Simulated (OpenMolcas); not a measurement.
## Multiconfigurational calculation for Ac²⁺

System: Ac²⁺.
Method: state-averaged SS-RASPT2, IPEA shift 0.25, imaginary shift 0.1 hartree, closed shells 6s 6p correlated, active space 1 electron in the shells 6d 7s 7p; RAS3 7p with at most 1 electron, basis ANO-RCC-VDZP, DKH2 scalar Hamiltonian, spin-orbit coupling by RASSI with atomic mean-field integrals (OpenMolcas).

### Results in brief

- outcome: converged
- lowest level: 7s ²S₁/₂
- first excited level: 6d ²D₃/₂, 2,173 cm⁻¹ (measured: 801)
- energy of the lowest spin-free term: −25677.42602 hartree
- energy of the lowest spin-orbit level: −25677.42602 hartree
- CASPT2 correlation energy: −0.1519 hartree
- largest spread among components of a term: 112.9 cm⁻¹
- lowest reference weight: 0.949
- hardware: 1 CPU thread, shared host
- wall time: 4 s

### Remarks

Against measured levels the run misses widely: 6d1 2D J = 5/2 comes out at 5,934 cm⁻¹ where 4,204 cm⁻¹ is measured. The components of ²D, which symmetry makes degenerate, are split by 113 cm⁻¹ in CASPT2. This is an artefact; the levels of such states rest on averages and are uncertain by about as much. The run is of multi-state type; this report uses its single-state energies. Caveats: only configurations of the active space are included.

### Input
```
&GATEWAY
Coord
1

Ac 0.0 0.0 0.0
Basis=ANO-RCC-VDZP
Group=XYZ
NoMove
AngMom=0.0 0.0 0.0
AMFI
&SEWARD
&RASSCF
FileOrb=start.orb
Symmetry=1
Spin=2
nActEl=1 0 0
Inactive=21 22
Ras2=6 0
CIRoot=6 6 1
SDav=6
CIMx=300
Iter=120 100
PrWF=0.3
OrbListing=Nothing
MaxOrb=0
Atom
>>> COPY $Project.JobIph JOBPRE
&RASSCF
FileOrb=start.orb
Symmetry=1
Spin=2
nActEl=1 0 1
Inactive=21 22
Ras2=6 0
Ras3=0 3
CIRoot=6 6 1
SDav=6
CIMx=300
Iter=120 100
PrWF=0.3
OrbListing=Nothing
MaxOrb=0
Thrs=2.0e-7 1.0e-1 5.0e-4
Atom
>>> COPY $Project.JobIph JOB001
&RASSCF
FileOrb=start.orb
Symmetry=2
Spin=2
nActEl=1 0 1
Inactive=21 22
Ras2=6 0
Ras3=0 3
CIRoot=3 3 1
SDav=3
CIMx=300
Iter=120 100
PrWF=0.3
OrbListing=Nothing
MaxOrb=0
Thrs=2.0e-7 1.0e-1 5.0e-4
Atom
>>> COPY $Project.JobIph JOB002
&RASSI
NrOfJobIphs=2 6 3
1 2 3 4 5 6
1 2 3
IphNames
JOB001
JOB002
EJob
SpinOrbit
DIPRint=1.0
SOCoupling=1000.0
Subsets=2
MEES
Property=10
'ANGMOM' 1 'ANGMOM' 2 'ANGMOM' 3 'MLTPL  1' 1 'MLTPL  1' 2 'MLTPL  1' 3
'AMFI' 1 'AMFI' 2 'AMFI' 3 'MLTPL  2' 6
SOProperty=3
'ANGMOM' 1 'ANGMOM' 2 'ANGMOM' 3
>>> COPY JOB001 $Project.JobIph
&CASPT2
Multistate=6 1 2 3 4 5 6
Frozen=20 19
IPEA=0.25
Imaginary=0.1
MaxIter=60
WThr=0.0 0.3 0.05
PrWF=0.5
NoMix
>>> COPY JOB002 $Project.JobIph
&CASPT2
Multistate=3 1 2 3
Frozen=20 19
IPEA=0.25
Imaginary=0.1
MaxIter=60
WThr=0.0 0.3 0.05
PrWF=0.5
NoMix
```

The file start.orb holds starting orbitals from an earlier step. A driver script formed the levels outside the program, from RASSI's spin-orbit matrix and the CASPT2 energies (for multi-state variants, the effective Hamiltonian), averaged over the components of each term or state. The log and the time are those of the CASPT2 step.

### Log (extracts)
```
--- CASPT2 ---
Orbital specifications:
      -----------------------

      Symmetry species                           1   2
                                                ag  au
      Frozen orbitals                           20  19
      Inactive orbitals                          1   3
      Active orbitals                            6   3
      Secondary orbitals                        15  17
      Deleted orbitals                           0   0
      Number of basis functions                 42  42
Type of calculation                        MS-CASPT2
      Fock operator                              state-specific
      IPEA shift                                 0.25
      Real shift                                 0.00
      Imaginary shift                            0.10
      The input orbitals will be transformed to quasi-canonical
Reference energy:      -25677.2741350162
      E2 (Non-variational):      -0.1516808246
      Shift correction:          -0.0002088534
      E2 (Variational):          -0.1518896779
      Total energy:          -25677.4260246942
      Residual norm:              0.0000000268
      Reference weight:           0.94970
      Contributions to the CASPT2 correlation energy
      Active & Virtual Only:         -0.0000000002
      One Inactive Excited:          -0.0217041781
      Two Inactive Excited:          -0.1299766463
Reference energy:      -25677.2532881313
      E2 (Non-variational):      -0.1519374683
      Shift correction:          -0.0002126820
      E2 (Variational):          -0.1521501503
      Total energy:          -25677.4054382816
      Residual norm:              0.0000000859
      Reference weight:           0.94950
      Contributions to the CASPT2 correlation energy
      Active & Virtual Only:         -0.0000000001
      One Inactive Excited:          -0.0289822751
      Two Inactive Excited:          -0.1229551931
::    CASPT2 Root  1     Total energy: -25677.42602469
::    CASPT2 Root  2     Total energy: -25677.40543828
::    CASPT2 Root  3     Total energy: -25677.40593830
::    CASPT2 Root  4     Total energy: -25677.40593917
::    CASPT2 Root  5     Total energy: -25677.40593827
::    CASPT2 Root  6     Total energy: -25677.40595270
::    MS-CASPT2 Root  1     Total energy: -25677.42602479
::    MS-CASPT2 Root  2     Total energy: -25677.40595272
::    MS-CASPT2 Root  3     Total energy: -25677.40594031
::    MS-CASPT2 Root  4     Total energy: -25677.40593812
::    MS-CASPT2 Root  5     Total energy: -25677.40593721
::    MS-CASPT2 Root  6     Total energy: -25677.40543828
--- CASPT2 ---
Orbital specifications:
      -----------------------

      Symmetry species                           1   2
                                                ag  au
      Frozen orbitals                           20  19
      Inactive orbitals                          1   3
      Active orbitals                            6   3
      Secondary orbitals                        15  17
      Deleted orbitals                           0   0
      Number of basis functions                 42  42
Type of calculation                        MS-CASPT2
      Fock operator                              state-specific
      IPEA shift                                 0.25
      Real shift                                 0.00
      Imaginary shift                            0.10
      The input orbitals will be transformed to quasi-canonical
Reference energy:      -25677.1202589176
      E2 (Non-variational):      -0.1418486205
      Shift correction:          -0.0001893048
      E2 (Variational):          -0.1420379252
      Total energy:          -25677.2622968428
      Residual norm:              0.0000000506
      Reference weight:           0.95377
      Contributions to the CASPT2 correlation energy
      Active & Virtual Only:          0.0000000000
      One Inactive Excited:          -0.0122996012
      Two Inactive Excited:          -0.1295490193
Reference energy:      -25677.1202589176
      E2 (Non-variational):      -0.1418486205
      Shift correction:          -0.0001893048
      E2 (Variational):          -0.1420379252
      Total energy:          -25677.2622968428
      Residual norm:              0.0000000506
      Reference weight:           0.95377
      Contributions to the CASPT2 correlation energy
      Active & Virtual Only:          0.0000000000
      One Inactive Excited:          -0.0122996012
      Two Inactive Excited:          -0.1295490193
::    CASPT2 Root  1     Total energy: -25677.26229684
::    CASPT2 Root  2     Total energy: -25677.26229684
::    CASPT2 Root  3     Total energy: -25677.26229684
::    MS-CASPT2 Root  1     Total energy: -25677.26229684
::    MS-CASPT2 Root  2     Total energy: -25677.26229684
::    MS-CASPT2 Root  3     Total energy: -25677.26229684
```

### Spin-orbit levels, grouped by J and assigned

| Configuration | Level | E (cm⁻¹) | LS purity (%) | Landé g |
| --- | --- | --- | --- | --- |
| 7s | ²S₁/₂ | 0 | 100 | 2.002 |
| 6d | ²D₃/₂ | 2,173 | 100 | 0.800 |
| 6d | ²D₅/₂ | 5,934 | 100 | 1.200 |
| 7p | ²P°₁/₂ | 31,540 | 100 | 0.666 |
| 7p | ²P°₃/₂ | 38,130 | 100 | 1.334 |

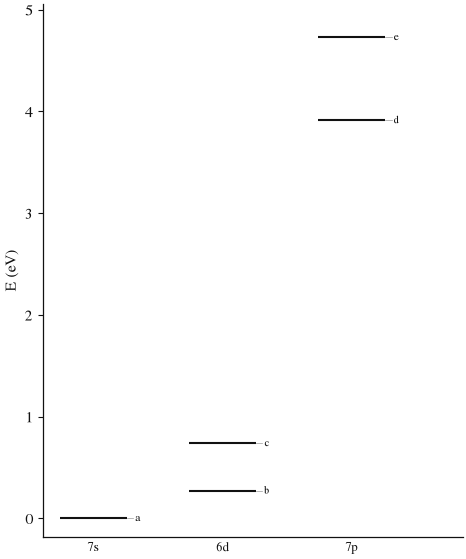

*The lowest computed levels of Ac²⁺ (actinium, Z = 89), 5 of them lettered.*

a: 7s ²S₁/₂ at 0; b: 6d ²D₃/₂ at 0.269 eV; c: 6d ²D₅/₂ at 0.736 eV; d: 7p ²P°₁/₂ at 3.91 eV; e: 7p ²P°₃/₂ at 4.73 eV.

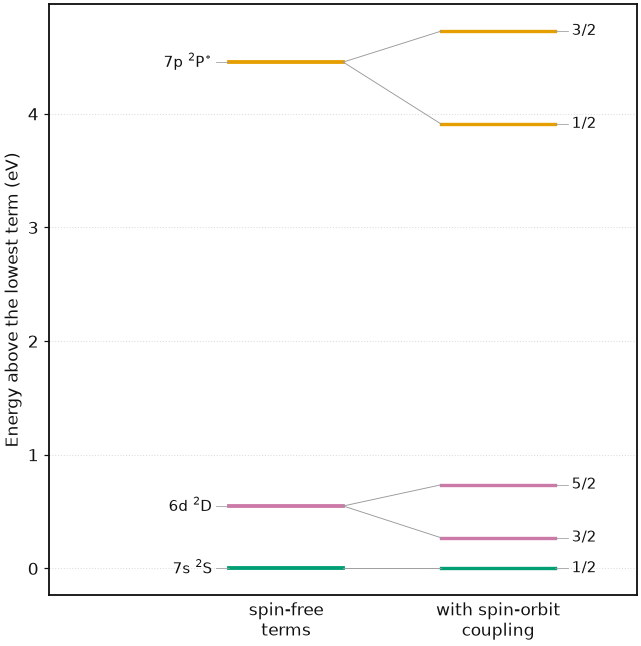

*Terms of Ac²⁺ (actinium, Z = 89) without and with spin-orbit coupling; numbers at the right are J.*

7s ²S (at 0) gives the one level J = 1/2; 6d ²D (at 0.549 eV) splits over 0.466 eV into J = 3/2, 5/2 from the bottom up (normal); 7p ²P° (at 4.46 eV) splits over 0.818 eV into J = 1/2, 3/2 from the bottom up (normal). The ground level lies 0 below the lowest term.
